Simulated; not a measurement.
# CH₆GaOSb: geometry optimisation

The task: find the minimum of CH₆GaOSb nearest to the start.

Method: RKS r2SCAN0-D4/def2-SVP; program: unnamed code.

## (1) The starting structure

SMILES `[CH3][Sb]([OH])[GaH2]`, 10 atoms, charge 0, spin multiplicity 1.

Atoms are counted from 1 here; the program's logs count them from 0.

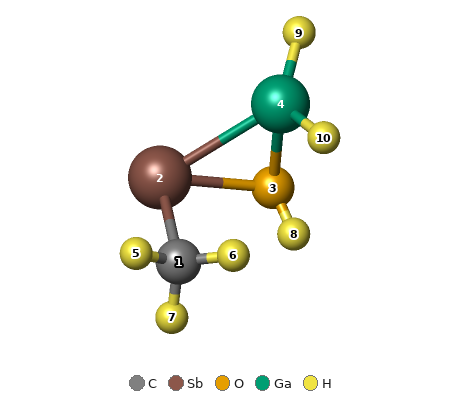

As it starts; carbon grey, antimony brown, oxygen amber, gallium teal, hydrogen yellow; atoms are numbered from 1 in the order of the file.

Coordinates:

```xyz
10
CH6GaOSb
C    -0.4987    1.5852    0.5116
Sb    0.2716    0.7889   -1.3920
O    -0.6902   -1.1724   -1.0842
Ga    1.2074   -1.4147   -0.2612
H     0.1407    2.4489    0.7927
H    -0.4328    0.8296    1.3191
H    -1.5401    1.9429    0.3931
H    -1.3897   -1.0742   -0.4066
H     1.9271   -2.4712   -1.1790
H     1.0047   -1.4631    1.3064
```

## (2) Relaxation

Input file input.yaml:

```yaml
crystal:
  periodic: [false, false, false]
  atoms:
    - { symbol: C, position_ang: [-0.498706, 1.585234, 0.511621] }
    - { symbol: Sb, position_ang: [0.271592, 0.788925, -1.391963] }
    - { symbol: O, position_ang: [-0.690167, -1.172361, -1.084162] }
    - { symbol: Ga, position_ang: [1.207446, -1.414681, -0.2612] }
    - { symbol: H, position_ang: [0.140708, 2.448873, 0.792717] }
    - { symbol: H, position_ang: [-0.43275, 0.829574, 1.319054] }
    - { symbol: H, position_ang: [-1.540128, 1.94291, 0.393062] }
    - { symbol: H, position_ang: [-1.389747, -1.074226, -0.406552] }
    - { symbol: H, position_ang: [1.927082, -2.471156, -1.178954] }
    - { symbol: H, position_ang: [1.00467, -1.463093, 1.306377] }
basis:
  gaussian: { orbitals: def2-SVP }
hamiltonian:
  xc: { name: r2SCAN0 }
  dispersion: d4
output:
  forces: true
relax:
  f_tol: 0.003
  max_steps: 120
```

Started as:

```
dft run input.yaml --threads 1 --pin off --max-ram 2560MiB --backend cpu --events-out ev --progress --plain --runs-dir out
```

What it wrote, shortened:

```text
Warning: RAYON_NUM_THREADS=1 ignored (pool sized by the plan → 1); use --threads N
[...]
Functional definition: r2SCAN0
[...]
1336 factors; integrals over basis functions are off by at most 3.7e-4 eV
[...]
mean field -62087.06578419 eV, -2281.6575834444 hartree, gradient 3.2e-5 eV, S^2 0.000000; 0 other end points of the search recorded, 0 dependent functions left out
[...]
reference -62087.06579365 eV, -2281.6575837919 hartree; 37, 37 occupied and 79, 79 virtual orbitals, 1336 factors
relax step   1: F+E_penalty+E_count = -62087.13752424 eV  Δ(F+E_penalty+E_count) = +0.000e0 eV  max|allowed force component| = 7.914e-1 eV/Å  Δτ_max = 0.0000 Å  (28 SCF iters, accepted)
[...]
relax step   3: F+E_penalty+E_count = -62087.19418542 eV  Δ(F+E_penalty+E_count) = -1.030e-2 eV  max|allowed force component| = 1.586e-1 eV/Å  Δτ_max = 0.0590 Å  (33 SCF iters, accepted)
[...]
relax step   5: F+E_penalty+E_count = -62087.19899968 eV  Δ(F+E_penalty+E_count) = -2.977e-3 eV  max|allowed force component| = 9.252e-2 eV/Å  Δτ_max = 0.0206 Å  (32 SCF iters, accepted)
[...]
relax step   7: F+E_penalty+E_count = -62087.19994458 eV  Δ(F+E_penalty+E_count) = -9.449e-4 eV  max|allowed force component| = 3.433e-2 eV/Å  Δτ_max = 0.0195 Å  (33 SCF iters, accepted)
[...]
relax step   9: F+E_penalty+E_count = -62087.20006763 eV  Δ(F+E_penalty+E_count) = -2.824e-5 eV  max|allowed force component| = 6.341e-3 eV/Å  Δτ_max = 0.0030 Å  (24 SCF iters, accepted)
[...]
relax step  11: F+E_penalty+E_count = -62087.20008166 eV  Δ(F+E_penalty+E_count) = -4.399e-6 eV  max|allowed force component| = 2.550e-3 eV/Å  Δτ_max = 0.0029 Å  (22 SCF iters, accepted)
1336 factors; integrals over basis functions are off by at most 3.4e-4 eV
[...]
mean field -62087.12801691 eV, -2281.6598704544 hartree, gradient 6.4e-5 eV, S^2 0.000000; 1 other end points of the search recorded, 0 dependent functions left out
[...]
reference -62087.12802634 eV, -2281.6598708012 hartree; 37, 37 occupied and 79, 79 virtual orbitals, 1336 factors
Total energy: -62087.20009109 eV, -2281.6625191319 hartree
Atom 0 at    -0.485975     1.575816     0.509989 Å, force     0.000403     0.001372     0.000200 eV/Å
Atom 1 at     0.272197     0.782334    -1.363154 Å, force    -0.001316    -0.002066    -0.000856 eV/Å
Atom 2 at    -0.660749    -1.136258    -1.041404 Å, force    -0.000827     0.002238    -0.001386 eV/Å
Atom 3 at     1.179703    -1.415376    -0.254843 Å, force    -0.000892    -0.000222     0.002550 eV/Å
Atom 4 at     0.128302     2.446781     0.771070 Å, force     0.000596    -0.000784     0.000488 eV/Å
Atom 5 at    -0.403331     0.842782     1.318833 Å, force    -0.000332     0.000011     0.001299 eV/Å
Atom 6 at    -1.522667     1.910740     0.400560 Å, force     0.000401    -0.000854    -0.001052 eV/Å
Atom 7 at    -1.437509    -1.110158    -0.476058 Å, force     0.000846    -0.000572     0.000187 eV/Å
Atom 8 at     1.904168    -2.446938    -1.162627 Å, force     0.000528     0.000812     0.000034 eV/Å
Atom 9 at     1.025861    -1.449723     1.297634 Å, force     0.000593     0.000065    -0.001464 eV/Å
Dipole moment:    -0.259941     0.358232     0.196083 e Å
```

Run time: 1.8 min. Hardware: 1 thread of AMD EPYC 7R13 (Zen 3), shared host; peak memory 0.37 GiB.

Relaxation path: (the energy doesn't fall at every step)

| step | energy from step 1 (eV) | largest force component (eV/Å) |
| --- | --- | --- |
| 1 | 0.0000 | 0.7914 |
| 2 | -0.0464 | 0.2792 |
| 3 | -0.0567 | 0.1586 |
| 4 | -0.0585 | 0.2395 |
| 5 | -0.0615 | 0.0925 |
| 6 | -0.0596 | 0.0991 |
| 7 | -0.0624 | 0.0343 |
| 8 | -0.0625 | 0.0081 |
| 9 | -0.0625 | 0.0063 |
| 10 | -0.0626 | 0.0055 |
| 11 | -0.0626 | 0.0026 |

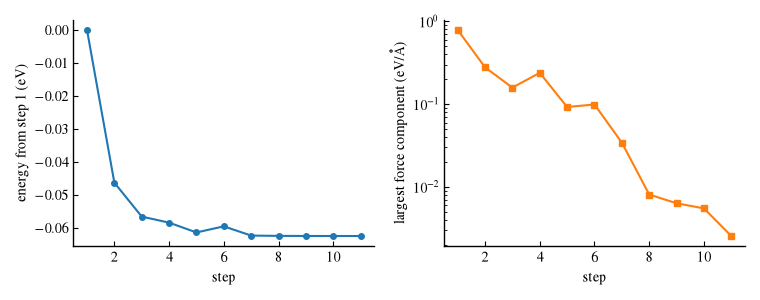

Energy and force, step by step.

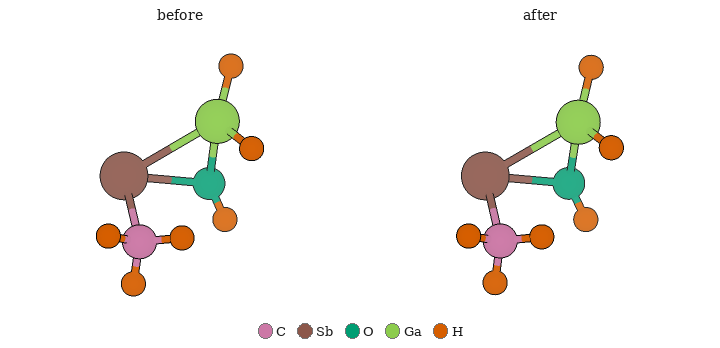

The geometry before (left) and after (right).

Bonds that changed most:

| bond | before (Å) | after (Å) | change (Å) |
| --- | --- | --- | --- |
| O3–Ga4 | 2.083 | 2.021 | -0.062 |
| Sb2–O3 | 2.206 | 2.158 | -0.048 |
| C1–Sb2 | 2.203 | 2.171 | -0.032 |
| Sb2–Ga4 | 2.648 | 2.623 | -0.024 |
| Ga4–H10 | 1.581 | 1.560 | -0.021 |
| Ga4–H9 | 1.574 | 1.553 | -0.020 |
| O3–H8 | 0.979 | 0.961 | -0.018 |
| C1–H5 | 1.111 | 1.097 | -0.013 |

## (3) What came out

| quantity | value |
| --- | --- |
| energy gained | 0.0626 eV |
| root mean square move | 0.044 Å |
| dipole moment | 2.33 D |

Bond lengths: C1–Sb2 2.171 Å, C1–H5 1.097 Å, C1–H6 1.095 Å, C1–H7 1.095 Å, Sb2–O3 2.158 Å, Sb2–Ga4 2.623 Å, O3–Ga4 2.021 Å, O3–H8 0.961 Å, Ga4–H9 1.553 Å, Ga4–H10 1.560 Å. Angles: Sb2–C1–H5 107.5°, Sb2–C1–H6 111.5°, Sb2–C1–H7 110.9°, H5–C1–H6 108.3°, H5–C1–H7 108.1°, H6–C1–H7 110.5°, C1–Sb2–O3 92.6°, C1–Sb2–Ga4 93.6°, O3–Sb2–Ga4 48.8°, Sb2–O3–Ga4 77.7°, Sb2–O3–H8 114.4°, Ga4–O3–H8 120.7°, Sb2–Ga4–O3 53.5°, Sb2–Ga4–H9 118.1°, Sb2–Ga4–H10 113.9°, O3–Ga4–H9 106.8°, O3–Ga4–H10 107.5°, H9–Ga4–H10 127.8°. No frequencies were computed here.
